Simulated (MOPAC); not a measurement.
# GaSiNH8 (SMILES [SiH3][NH2+][GaH3-]) at PM7

What is the vertical ionisation energy of GaSiNH8 at PM7? 

The calculation is run with MOPAC 23.2.5.

6 further runs of the same task are left out: 1 that didn't finish, 5 set aside as unsound or not needed.

## 1. The molecule

The species is GaSiNH8 (11 atoms), meant as a singlet with charge 0. SMILES: `[SiH3][NH2+][GaH3-]`. The shape was relaxed beforehand at PM7.

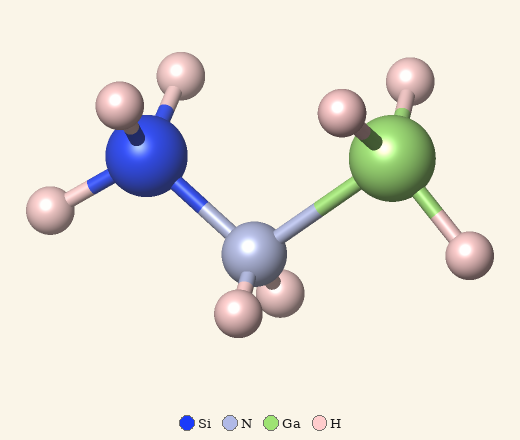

Viewed from a chosen angle; silicon blue, nitrogen light blue, gallium green, hydrogen pink.

## 2. Vibrational wavenumbers at PM7

File input.mop:

```
PM7 FORCE THERMO CHARGE=0 AUX(PRECISION=9) THREADS=1
frequencies of GaH8NSi

Si    -0.987613 1     1.010662 1    -0.550726 1
N     -0.568847 1    -0.694166 1    -0.073687 1
Ga     1.519988 1    -0.579239 1     0.647676 1
H     -2.358681 1     1.057067 1    -1.046449 1
H     -0.097247 1     1.445533 1    -1.616904 1
H     -0.890042 1     1.875847 1     0.615706 1
H     -1.134793 1    -1.092064 1     0.689125 1
H     -0.591137 1    -1.385347 1    -0.836775 1
H      1.344245 1     0.402411 1     1.825522 1
H      2.218652 1    -0.090478 1    -0.638723 1
H      1.633458 1    -2.080049 1     0.988148 1
```

The run is started by

```
$ mopac input.mop
```

input.out:

```text
MOPAC v23.2.5
PM7 CALCULATION RESULTS
[...]
           Empirical Formula: H8 N Si Ga  =    11 atoms
      MOLECULAR POINT GROUP   :   Cs
[...]
 DIPOLE           X         Y         Z       TOTAL
 POINT-CHG.    -2.362    -3.034    -0.000     3.845
 HYBRID         1.003    -0.923     0.000     1.363
 SUM           -1.359    -3.957    -0.000     4.184
          GRADIENT NORM =   0.05351
[...]
          ZERO POINT ENERGY      46.418 KCAL/MOL
[...]
 FREQUENCY            61.10         Ga 3 -- H 11         +20.4% (512.0%)      0.0%
[...]
 FREQUENCY           151.36         Si 1 -- H  4         +20.6% (236.5%)      0.0%
[...]
 FREQUENCY          2444.42         Ga 3 -- H 10         +49.9% ( 71.4%)     99.7%
[...]
 FREQUENCY          2505.80         Ga 3 -- H  9         +33.8% ( 56.8%)     99.8%
[...]
 FREQUENCY          2684.30         N  2 -- H  8         +49.3% ( 72.2%)     97.7%
[...]
 FREQUENCY          2748.31         N  2 -- H  8         +49.7% ( 69.2%)     98.1%
[...]
   TEMP. (K)   PARTITION FUNCTION   H.O.F.    ENTHALPY  HEAT CAPACITY ENTROPY
                                   KCAL/MOL   CAL/MOLE    CAL/K/MOL  CAL/K/MOL
 298.00  VIB.     0.3269D+02                  2557.5797    18.3286    15.5118
         ROT.     0.1194D+06                   888.2803     2.9808    26.2121
         INT.     0.3904D+07                  3445.8600    21.3094    41.7239
         TRA.     0.1269D+28                  1480.4672     4.9680    40.2565
         TOT.                       -9.613    4926.3271    26.2774    81.9804
 200.00  VIB.     0.8217D+01                  1083.4306    11.6083     9.6027
         ROT.     0.6566D+05                   596.1613     2.9808    25.0234
[...]
           FORCE CONSTANT IN CARTESIAN COORDINATES (Millidynes/A)
    ATOM   CHEMICAL       X               Y               Z
   NUMBER   SYMBOL  FORCE CONSTANT  FORCE CONSTANT  FORCE CONSTANT
      1      Si        5.364514        4.721392        5.074732
      2       N        6.043462        3.143578        5.691288
      3      Ga        4.975907        1.726582        5.410789
      4       H        0.612780        2.733153        0.260875
      5       H        0.611615        0.837966        2.167272
      6       H        0.611303        0.837479        2.168072
      7       H        1.431720        1.086291        2.966158
      8       H        1.431258        1.085784        2.967127
      9       H        0.803135        0.491628        2.687602
     10       H        0.803616        0.492022        2.686726
[...]
 * JOB ENDED NORMALLY *
[...]
```

It took 0.26 s on 1 thread of Arm Neoverse N1, shared host.

## 3. The doublet cation: a single-point energy at PM7

File gah8nsi.mop:

```
PM7 DOUBLET 1SCF DISP CHARGE=1 AUX(PRECISION=9) THREADS=1
energy of GaH8NSi

Si    -0.987613 1     1.010662 1    -0.550726 1
N     -0.568847 1    -0.694166 1    -0.073687 1
Ga     1.519988 1    -0.579239 1     0.647676 1
H     -2.358681 1     1.057067 1    -1.046449 1
H     -0.097247 1     1.445533 1    -1.616904 1
H     -0.890042 1     1.875847 1     0.615706 1
H     -1.134793 1    -1.092064 1     0.689125 1
H     -0.591137 1    -1.385347 1    -0.836775 1
H      1.344245 1     0.402411 1     1.825522 1
H      2.218652 1    -0.090478 1    -0.638723 1
H      1.633458 1    -2.080049 1     0.988148 1
```

The run is started by

```
$ mopac gah8nsi.mop
```

gah8nsi.out (excerpt; [...] marks lines left out):

```text
MOPAC v23.2.5
PM7 CALCULATION RESULTS
[...]
           Empirical Formula: H8 N Si Ga  =    11 atoms
      MOLECULAR POINT GROUP   :   Cs
[...]
     SCF FIELD WAS ACHIEVED
[...]
                              SUM =        199.66054 KCAL/MOL = FINAL HEAT OF FORMATION
          TOTAL ENERGY            =       -446.35303 EV
          ELECTRONIC ENERGY       =      -1405.56978 EV
          CORE-CORE REPULSION     =        959.21674 EV
          COSMO AREA              =        129.08 SQUARE ANGSTROMS
          COSMO VOLUME            =        121.19 CUBIC ANGSTROMS
          IONIZATION POTENTIAL    =         15.886669 EV
          ALPHA SOMO LUMO (EV)    =        -16.211 -4.091
          BETA  SOMO LUMO (EV)    =        -15.887 -8.550
          NO. OF ALPHA ELECTRONS  =         10
          NO. OF BETA  ELECTRONS  =          9
          MOLECULAR WEIGHT        =        119.8904         POINT GROUP:  Cs
[...]
                             CARTESIAN COORDINATES
   1   Si       -0.987613000     1.010662000    -0.550726000
[...]
              NET ATOMIC CHARGES AND DIPOLE CONTRIBUTIONS
  ATOM NO.   TYPE          CHARGE      No. of ELECS.   s-Pop       p-Pop       d-Pop
    1         Si           0.160897        3.8391     0.91634     2.76452     0.15825
    2          N          -0.676763        5.6768     1.58311     4.09365
    3         Ga           0.238065        2.7619     1.19354     1.56839
    4          H           0.085861        0.9141     0.91414
    5          H           0.069074        0.9309     0.93093
    6          H           0.069064        0.9309     0.93094
    7          H           0.293697        0.7063     0.70630
    8          H           0.293775        0.7062     0.70623
    9          H           0.117834        0.8822     0.88217
   10          H           0.117741        0.8823     0.88226
   11          H           0.230755        0.7692     0.76925
 DIPOLE           X         Y         Z       TOTAL
 POINT-CHG.     0.094    -0.846     0.202     0.875
 HYBRID        -0.712    -1.608     0.059     1.760
 SUM           -0.619    -2.454     0.260     2.544
[...]
                    (S**2)  =    0.763099
[...]
 * JOB ENDED NORMALLY *
[...]
```

Run time: 0.04 s. Hardware: 1 thread of Arm Neoverse N1, shared host.

## 4. Results

Level: PM7.

```
                                          quantity           value
                     run 2, PM7: heat of formation   -9.6 kcal/mol
            run 2, PM7: lowest harmonic wavenumber         61 cm⁻¹
           run 2, PM7: highest harmonic wavenumber       2748 cm⁻¹
                     run 2, PM7: zero-point energy    194.2 kJ/mol
                      doublet cation: total energy    -16.40317 Eh
        doublet cation: HOMO energy (over α and β)       -15.89 eV
        doublet cation: LUMO energy (over α and β)        -8.55 eV
                 doublet cation: dispersion energy    -0.90 kJ/mol
                 doublet cation: heat of formation  199.7 kcal/mol
                              doublet cation: ⟨S²⟩           0.763
vertical ionisation energy (to the doublet cation)        9.075 eV
```

In words: Removing an electron at fixed nuclei costs 9.07 eV (209 kcal/mol). All 27 modes (run 2, PM7) are real, so the shape is a minimum at this level.
